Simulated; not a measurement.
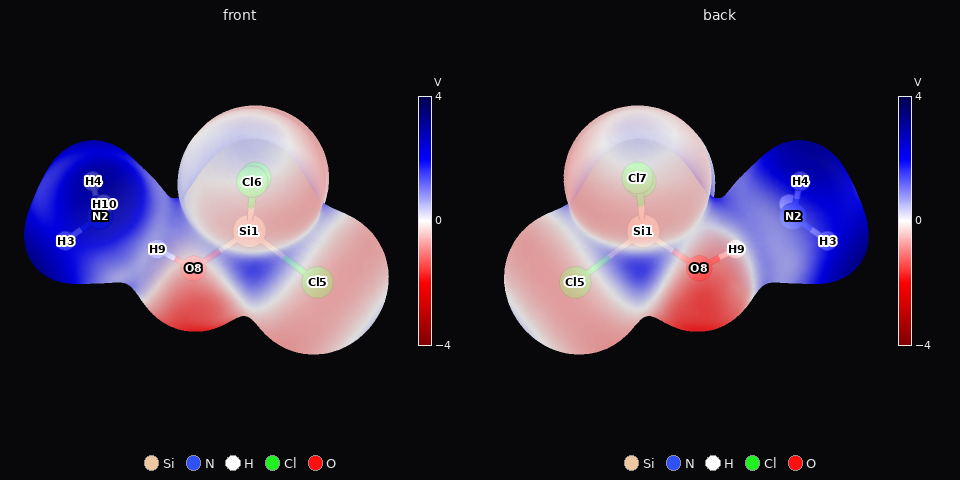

The picture shows: Cl₃HOSi···NH₃. The electrostatic potential painted on the density surface at 0.004 e/bohr³, seen from the front and from behind; red is negative and blue positive.

Theory: RKS PBE0-D4/6-31G*.

```yaml
atoms:
  - { symbol: Si, position_ang: [0.5759, -0.4096, -0.8599] }
  - { symbol: N, position_ang: [-0.1641, -0.6391, 2.7138] }
  - { symbol: H, position_ang: [0.0286, -1.2934, 3.4673] }
  - { symbol: H, position_ang: [-1.1727, -0.5218, 2.6649] }
  - { symbol: Cl, position_ang: [1.9026, -0.7862, -2.3560] }
  - { symbol: Cl, position_ang: [0.7271, 1.5722, -0.3207] }
  - { symbol: Cl, position_ang: [-1.3212, -0.6664, -1.5993] }
  - { symbol: O, position_ang: [0.8881, -1.3761, 0.3817] }
  - { symbol: H, position_ang: [0.4787, -1.1280, 1.2809] }
  - { symbol: H, position_ang: [0.2304, 0.2590, 2.9810] }
```

**Which sites attract a positive test charge, and which a negative one?**

A positive charge is drawn to the negative regions and a negative charge to the positive ones. The most negative region (about −1.7 V) lies over O8, the most positive (about +3.1 V) over H3, H4 and H10. Cl5 shows a σ-hole: about +0.2 V at the tip opposite its bond, against about −0.6 V on its flanks. Cl6 shows a σ-hole: about +0.4 V at the tip opposite its bond, against about −0.2 V on its flanks. Cl7 shows a σ-hole: about +0.3 V at the tip opposite its bond, against about −0.4 V on its flanks. O8 is a likely acceptor of a hydrogen bond.

Cost: the PBE0-D4/6-31G* relaxation behind this (10 atoms in its input) needed 49 s of wall time on 4 threads of Intel Xeon Platinum 8259CL (Skylake/Cascade Lake), with a peak memory of 0.33 GiB. The command was `dft run input.yaml --threads 4 --pin off --max-ram 5120MiB --backend cpu --events-out ev --progress --plain --runs-dir out`. The host was shared, and the program was a development build.
